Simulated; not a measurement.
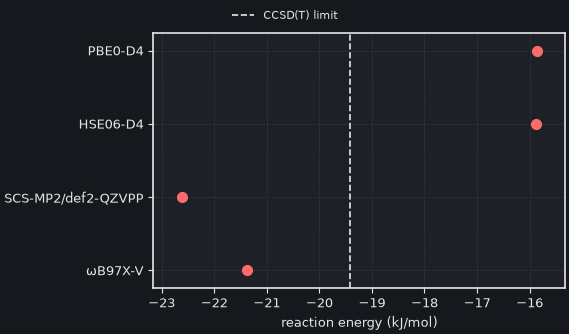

Electronic reaction energy of CH₅BOZn (C[BH][Zn][OH]) + H₂ ([H][H]) → ZnBH₃O ([BH2][Zn][OH]) + CH₄ (C) (SMILES in brackets) at several levels (functionals in def2-TZVPP unless a basis is named), isolated molecules at PBE0-D4 triple-zeta geometries, minima by their frequencies, no zero-point or thermal terms. The line is frozen-core CCSD(T) at the basis limit (MP2 extrapolated from triple and quadruple zeta, plus CCSD(T) less MP2 in a smaller set). Choice of cores on heavy atoms: Zn/Cu 3s3p. The distance of SCS-MP2/def2-QZVPP to the limit includes basis error.

What do zero-point energy and temperature add?

Answer. Zero-point change 15.4 kJ/mol; at 298.15 K and 1 bar the CCSD(T) limit plus thermal terms gives an enthalpy of reaction of −6.7 and a free energy of −10.4 kJ/mol (harmonic PBE0-D4 modes, ideal gas).

Give the values.

Answer.
```csv
level,kJ/mol,less CCSD(T) limit
PBE0-D4,−15.9,3.5
HSE06-D4,−15.9,3.5
SCS-MP2/def2-QZVPP,−22.6,−3.2
ωB97X-V,−21.4,−2.0
CCSD(T) limit,−19.4,0.0
```

Note: no scalar relativity up to krypton; one conformer of each flexible molecule.
